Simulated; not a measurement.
# Y on the Re(0001) surface

Y atoms on one face of a Re(0001) slab of four planes, one for every four atoms of the outermost plane. The atoms were relaxed with PBE. Deeper planes are drawn paler.

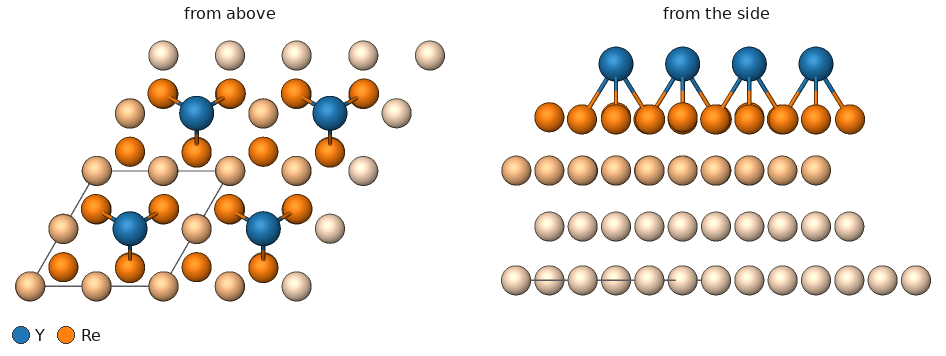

Each Y sits in a hollow between three atoms, 2.27 Å above the outermost plane of Re, with Y–Re distances of 2.81 Å. An atom of the second plane lies straight below, which makes it the hcp hollow. Whether another site would be lower in energy isn't told by this run.

Run time: 6.9 min on 4 threads of Arm Neoverse N1, shared host (relaxation of atoms and DOS, PBE, YRe16, 17 atoms, k-mesh 6×6×1, cutoff 420 eV).
